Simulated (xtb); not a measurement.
**CH11GeNSi2 (SMILES [SiH3]N[CH2][GeH2][SiH3]) at GFN1-xTB**

What is the energy change on altering one bond length of CH11GeNSi2 at GFN1-xTB? 

Program for the calculation: xtb 6.7.1.

17 further runs of the same task are left out: 17 set aside as unsound or not needed.

**1. The molecule**

CH11GeNSi2 has 16 atoms, charge 0, and is taken as a singlet. As SMILES, `[SiH3]N[CH2][GeH2][SiH3]`. The shape comes from GFN2-xTB, which is rough for such elements, and wasn't checked as a minimum. This is one conformer, not always the lowest.

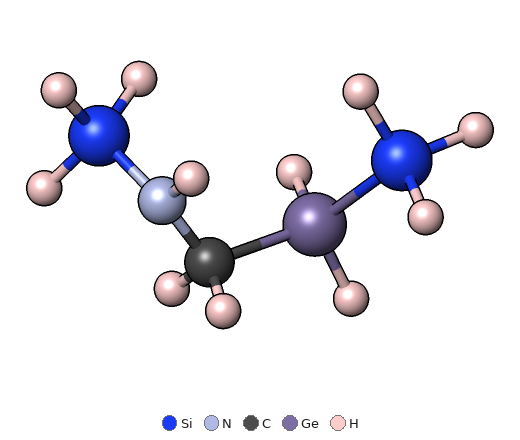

Viewed from a chosen angle; silicon blue, nitrogen light blue, carbon dark grey, germanium purple, hydrogen pink.

**2. Energy and forces at GFN1-xTB**

The input, coord:

```
$coord
     -0.668415027541     -4.286541357534     -2.189247715379  si
      1.323620869472     -2.532062931647     -0.327300564785  n
      2.277668000750     -0.098662600967     -1.088897987532  c
     -0.051154886194      2.839691447475     -0.493955511716  ge
     -1.383733057496      3.266089250236      3.701104204125  si
     -3.182393280176     -3.177215430595     -2.656765958611  h
     -0.936548267365     -6.652705232700     -0.790340157102  h
      0.645587135956     -4.559436707191     -4.607624723369  h
      1.072740829166     -2.628703525661      1.562671224237  h
      4.053953866115      0.277846432104     -0.087777778489  h
      2.731788085759     -0.196890564925     -3.098867385468  h
      1.327797164207      5.133478812068     -1.521437400197  h
     -2.218330600437      2.606253579300     -2.348721703036  h
     -2.603230017501      0.932919993205      4.561742173063  h
      0.789149629644      3.734854712710      5.353745289155  h
     -3.178538238882      5.341046329597      4.031673995105  h
$end
```

Command:

```
$ xtb --gfn 1 --grad -c 0 --uhf 0 --json -- coord > run.log
```

The program printed:

```text
* xtb version 6.7.1
   ID    Z sym.   atoms
    1   14 si     1, 5
    2    7 n      2
    3    6 c      3
    4   32 ge     4
    5    1 h      6-16

           -------------------------------------------------
          |                Calculation Setup                |
           -------------------------------------------------

          program call               : xtb --gfn 1 --grad -c 0 --uhf 0 --json -- coord
          coordinate file            : coord
          omp threads                :                     1

           -------------------------------------------------
          |                 G F N 1 - x T B                 |
           -------------------------------------------------

      * Hamiltonian:
        H0-scaling (s, p, d)           1.850000    2.250000    2.000000
        zeta-weighting                 0.000000
      * Dispersion:
        s8                             2.400000
        a1                             0.630000
        a2                             5.000000
        s9                             0.000000
      * Repulsion:
        kExp                           1.500000
        rExp                           1.000000
      * Coulomb:
        alpha                          2.000000
        third order                    atomic
        anisotropic                    false
      * Halogen bond correction:
        rad-scale                      1.300000
        damping                        0.440000

          ...................................................
          :                      SETUP                      :
          :.................................................:
          :  # basis functions                  60          :
          :  # atomic orbitals                  57          :
          :  # shells                           35          :
          :  # electrons                        32          :
          :  # halogen bonds                     0          :
          :  max. iterations                   250          :
          :  Hamiltonian                  GFN1-xTB          :
          :  restarted?                      false          :
          :  GBSA solvation                  false          :
          :  PC potential                    false          :
          :  electronic temp.          300.0000000     K    :
          :  accuracy                    1.0000000          :
          :  -> integral cutoff          0.2500000E+02      :
          :  -> integral neglect         0.1000000E-07      :
          :  -> SCF convergence          0.1000000E-05 Eh   :
          :  -> wf. convergence          0.2000000E-04 e    :
          :  Broyden damping             0.4000000          :
          :  net charge                          0          :
          :  unpaired electrons                  0          :
          ...................................................

 iter      E             dE          RMSdq      gap      omega  full diag
   1    -16.6374798 -0.166375E+02  0.583E+00    3.89       0.0  T
   2    -16.6969667 -0.594869E-01  0.372E+00    3.20       1.0  T
   3    -16.5975724  0.993943E-01  0.243E+00    3.98       1.0  T
   4    -16.7905607 -0.192988E+00  0.391E-01    3.69       1.0  T
   5    -16.7922528 -0.169213E-02  0.133E-01    3.68       1.0  T
   6    -16.7922982 -0.453914E-04  0.565E-02    3.65       1.0  T
   7    -16.7922942  0.403102E-05  0.260E-02    3.67       1.0  T
   8    -16.7923087 -0.144741E-04  0.758E-03    3.66       3.3  T
   9    -16.7923101 -0.141506E-05  0.159E-03    3.66      15.7  T
  10    -16.7923101 -0.492968E-07  0.649E-04    3.66      38.5  T
  11    -16.7923101 -0.113439E-07  0.116E-04    3.66     215.0  T
  12    -16.7923101 -0.991776E-10  0.713E-05    3.66     350.7  T

   *** convergence criteria satisfied after 12 iterations ***

         #    Occupation            Energy/Eh            Energy/eV
      -------------------------------------------------------------
         1        2.0000           -0.7546191             -20.5342
       ...           ...                  ...                  ...
        10        2.0000           -0.4953549             -13.4793
        11        2.0000           -0.4746383             -12.9156
        12        2.0000           -0.4685679             -12.7504
        13        2.0000           -0.4633838             -12.6093
        14        2.0000           -0.4626125             -12.5883
        15        2.0000           -0.4360887             -11.8666
        16        2.0000           -0.3984796             -10.8432 (HOMO)
        17                         -0.2640825              -7.1860 (LUMO)
        18                         -0.2554588              -6.9514
        19                         -0.2268827              -6.1738
        20                         -0.2178396              -5.9277
        21                         -0.2136978              -5.8150
       ...                                ...                  ...
        57                          1.5060099              40.9806
      -------------------------------------------------------------
                  HL-Gap            0.1343971 Eh            3.6571 eV
             Fermi-level           -0.3312810 Eh           -9.0146 eV

 SCC (total)                   0 d,  0 h,  0 min,  0.015 sec
 SCC setup                      ...        0 min,  0.000 sec (  0.539%)
 Dispersion                     ...        0 min,  0.000 sec (  0.285%)
 classical contributions        ...        0 min,  0.000 sec (  0.119%)
 integral evaluation            ...        0 min,  0.004 sec ( 23.322%)
 iterations                     ...        0 min,  0.004 sec ( 27.649%)
 molecular gradient             ...        0 min,  0.007 sec ( 47.125%)
 printout                       ...        0 min,  0.000 sec (  0.922%)

         :::::::::::::::::::::::::::::::::::::::::::::::::::::
         ::                     SUMMARY                     ::
         :::::::::::::::::::::::::::::::::::::::::::::::::::::
         :: total energy             -16.641504386921 Eh    ::
         :: gradient norm              0.030778731473 Eh/a0 ::
         :: HOMO-LUMO gap              3.657131889234 eV    ::
         ::.................................................::
         :: SCC energy               -16.792310148202 Eh    ::
         :: -> electrostatic           0.036018007667 Eh    ::
         :: repulsion energy           0.157531553362 Eh    ::
         :: dispersion energy         -0.006725792082 Eh    ::
         :: halogen bond corr.         0.000000000000 Eh    ::
         :: add. restraining           0.000000000000 Eh    ::
         :: total charge               0.000000000000 e     ::
         :::::::::::::::::::::::::::::::::::::::::::::::::::::

           -------------------------------------------------
          |                Property Printout                |
           -------------------------------------------------

    * Orbital Energies and Occupations

         #    Occupation            Energy/Eh            Energy/eV
      -------------------------------------------------------------
         1        2.0000           -0.7546191             -20.5342
       ...           ...                  ...                  ...
         4        2.0000           -0.6175627             -16.8047
         5        2.0000           -0.6048532             -16.4589
         6        2.0000           -0.5528854             -15.0448
         7        2.0000           -0.5193474             -14.1322
         8        2.0000           -0.5005876             -13.6217
         9        2.0000           -0.4976707             -13.5423
        10        2.0000           -0.4953549             -13.4793
        11        2.0000           -0.4746383             -12.9156
        12        2.0000           -0.4685679             -12.7504
        13        2.0000           -0.4633838             -12.6093
        14        2.0000           -0.4626125             -12.5883
        15        2.0000           -0.4360887             -11.8666
        16        2.0000           -0.3984796             -10.8432 (HOMO)
        17                         -0.2640825              -7.1860 (LUMO)
        18                         -0.2554588              -6.9514
        19                         -0.2268827              -6.1738
        20                         -0.2178396              -5.9277
        21                         -0.2136978              -5.8150
        22                         -0.1875880              -5.1045
        23                         -0.1737607              -4.7283
        24                         -0.1556994              -4.2368
        25                         -0.1387517              -3.7756
        26                         -0.1305974              -3.5537
        27                         -0.1130555              -3.0764
       ...                                ...                  ...
        57                          1.5060099              40.9806
      -------------------------------------------------------------
                  HL-Gap            0.1343971 Eh            3.6571 eV
             Fermi-level           -0.3312810 Eh           -9.0146 eV

  Mulliken/CM5 charges         n(s)   n(p)   n(d)
     1si    0.29438  0.06706   1.226  1.834  0.645
     2n    -0.39928 -0.72380   1.450  3.949  0.000
     3c     0.04383  0.01519   1.037  2.919  0.000
     4ge   -0.05097 -0.17006   1.437  2.292  0.322
     5si    0.25117 -0.02609   1.372  1.958  0.419
     6h    -0.06822  0.01647   1.068  0.000  0.000
     7h    -0.07025  0.01872   1.070  0.000  0.000
     8h    -0.06601  0.02244   1.066  0.000  0.000
     9h     0.20891  0.40765   0.791  0.000  0.000
    10h     0.03035  0.09556   0.970  0.000  0.000
    11h     0.04768  0.11619   0.952  0.000  0.000
    12h    -0.04184  0.02163   1.042  0.000  0.000
    13h    -0.03555  0.02892   1.036  0.000  0.000
    14h    -0.04862  0.03611   1.049  0.000  0.000
    15h    -0.04839  0.03613   1.048  0.000  0.000
    16h    -0.04719  0.03791   1.047  0.000  0.000

Wiberg/Mayer (AO) data.
largest (>0.10) Wiberg bond orders for each atom

 ---------------------------------------------------------------------------
     #   Z sym  total        # sym  WBO       # sym  WBO       # sym  WBO
 ---------------------------------------------------------------------------
     1  14 si   4.268 --     2 n    1.338     7 h    0.938     8 h    0.934
                             6 h    0.911
     2   7 n    3.274 --     1 si   1.338     3 c    0.964     9 h    0.915
     3   6 c    3.954 --     2 n    0.964    11 h    0.946    10 h    0.946
                             4 ge   0.926
     4  32 ge   4.128 --     5 si   1.030     3 c    0.926    12 h    0.899
                            13 h    0.896
     5  14 si   3.896 --     4 ge   1.030    16 h    0.890    14 h    0.882
                            15 h    0.881
     6   1 h    0.992 --     1 si   0.911
     7   1 h    0.990 --     1 si   0.938
     8   1 h    0.990 --     1 si   0.934
     9   1 h    0.961 --     2 n    0.915
    10   1 h    1.008 --     3 c    0.946
    11   1 h    1.003 --     3 c    0.946
    12   1 h    0.995 --     4 ge   0.899
    13   1 h    0.995 --     4 ge   0.896
    14   1 h    0.993 --     5 si   0.882
    15   1 h    0.993 --     5 si   0.881
    16   1 h    0.991 --     5 si   0.890
 ---------------------------------------------------------------------------

Topologies differ in total number of bonds
Writing topology from bond orders to xtbtopo.mol

 dipole moment from electron density (au)
     X       Y       Z
   0.2366   0.0215   0.5962  total (Debye):    1.631

           -------------------------------------------------
          | TOTAL ENERGY              -16.641504386921 Eh   |
          | GRADIENT NORM               0.030778731473 Eh/α |
          | HOMO-LUMO GAP               3.657131889234 eV   |
           -------------------------------------------------

------------------------------------------------------------------------
------------------------------------------------------------------------
 total:
 * wall-time:     0 d,  0 h,  0 min,  0.022 sec
 *  cpu-time:     0 d,  0 h,  0 min,  0.022 sec
 * ratio c/w:     1.000 speedup
 SCF:
 * wall-time:     0 d,  0 h,  0 min,  0.015 sec
 *  cpu-time:     0 d,  0 h,  0 min,  0.015 sec
 * ratio c/w:     0.999 speedup
```

Standard error:

```text
normal termination of xtb
```

Wall time 0.042 s (1 thread of Intel Xeon 6975P-C (Granite Rapids), shared host).

(Continued in part 2 of 2.)
